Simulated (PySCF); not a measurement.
# COs: one change and its effect

System: COs, charge +1, multiplicity 2.
Method of run 1: UKS PBE-D4/def2-SVP (PySCF 2.14.0).

The geometry comes from this level: PBE0-D4/def2-TZVPP. Text and figures count atoms from 1; the logs count them from 0 in places.

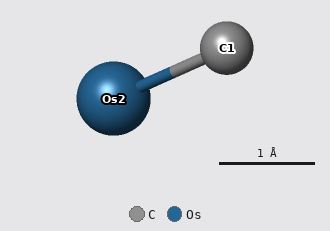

The input geometry (ball-and-stick view, seen at an oblique angle; atoms are numbered from 1 in the order of the input). Sticks mark near contacts.

**Input, run 1**
```python
import json, numpy as np
from pyscf import gto, scf, dft, mp, cc, lib
mol = gto.M(atom="""
C     -0.000000    -0.000000     0.076401
Os     0.000000     0.000000     1.705721
""", basis='def2-SVP', ecp={'Os': 'def2-SVP'}, charge=1, spin=1, verbose=3, max_memory=4000)
def mean_field(mol):
    mf = dft.UKS(mol, xc='pbe')
    mf.grids.level = 3
    mf.disp = "d4"
    mf.conv_tol = 1e-9; mf.chkfile = None; mf.max_cycle = 100
    return mf
last = {}
def solved(mol):
    mf = mean_field(mol); mf.kernel(last.get('dm'))
    if not mf.converged: mf = mf.newton().run(mf.mo_coeff, mf.mo_occ).undo_soscf()
    for _ in range(2 if mol.verbose or not last else 0):   # follow an internal instability downhill
        mo, _, stable, _ = mf.stability(return_status=True)
        if stable: break
        mf.kernel(mf.make_rdm1(mo, mf.mo_occ))
        if not mf.converged: mf = mf.newton().run(mf.mo_coeff, mf.mo_occ).undo_soscf()
    assert mf.converged
    last['dm'] = mf.make_rdm1()
    return mf
out = {}
def energy(mol, gradient=False):
    mf = out['mf'] = solved(mol)
    e = mf.e_tot
    out.update(e=e, ref=mf.e_tot)
    if not gradient: return e
    return e, mf.nuc_grad_method().kernel()
print('Total energy: %.8f Eh' % energy(mol))
mf = out.pop('mf')
out['s2'] = mf.spin_square()[0]
out['dipole'] = mf.dip_moment(unit='Debye').tolist()
out['x'] = mol.atom_coords(unit='angstrom').tolist()
json.dump(out, open('result.json', 'w'))
```

Launched with:
```bash
OMP_NUM_THREADS=2 python input.py
```

Hardware: 2 threads of Intel Xeon @ 2.70GHz, 189 GiB of memory available, shared host.

**Output (run 1)**
```
WARN: HOMO -0.578421473090714 >= LUMO -0.578421473090714
converged SCF energy = -128.281334935341  <S^2> = 0.83236526  2S+1 = 2.0807357
<class 'pyscf.dft.uks.UKS'> wavefunction has an internal instability
converged SCF energy = -128.282777170935  <S^2> = 1.1537402  2S+1 = 2.3695909
<class 'pyscf.dft.uks.UKS'> wavefunction has an internal instability
converged SCF energy = -128.282777352077  <S^2> = 1.1536885  2S+1 = 2.3695472
Total energy: -128.28277735 Eh
WARN: System has nonzero charge 1; the dipole moment is origin-dependent.
Location of origin: [0. 0. 0.]
Dipole moment(X, Y, Z, Debye): -0.00000, -0.00000,  9.48824
```

For run 2 the input was changed thus:
```diff
-    mf = dft.UKS(mol, xc='pbe')
+    mf = dft.UKS(mol, xc='pbe0')
```

Predict how the results change.

The total energies belong to different methods, so their difference says nothing on which is more stable or more accurate. The functional changes from PBE to PBE0.

**Output (run 2)**
```
WARN: HOMO -0.603181485908533 >= LUMO -0.603181485908533
converged SCF energy = -128.217317069204  <S^2> = 0.88877493  2S+1 = 2.134268
<class 'pyscf.dft.uks.UKS'> wavefunction has an internal instability
converged SCF energy = -128.217695298586  <S^2> = 1.0537297  2S+1 = 2.2836197
<class 'pyscf.dft.uks.UKS'> wavefunction has an internal instability
converged SCF energy = -128.21769562029  <S^2> = 1.05368  2S+1 = 2.2835762
Total energy: -128.21769562 Eh
WARN: System has nonzero charge 1; the dipole moment is origin-dependent.
Location of origin: [0. 0. 0.]
Dipole moment(X, Y, Z, Debye):  0.00000,  0.00000,  9.69732
```

**The two runs side by side**

| quantity | run 1 | run 2 |
| --- | --- | --- |
| outcome | converged | converged |
| total energy (hartree) | −128.282777 | −128.217696 |
| ⟨S²⟩ | 1.154 | 1.054 |
| wall time (shared host) | 20 s | 20 s |

For run 1: ⟨S²⟩ is 1.15 against 0.75 for a pure state: the solution is spin-contaminated. For run 2: ⟨S²⟩ is 1.05 against 0.75 for a pure state: the solution is spin-contaminated.
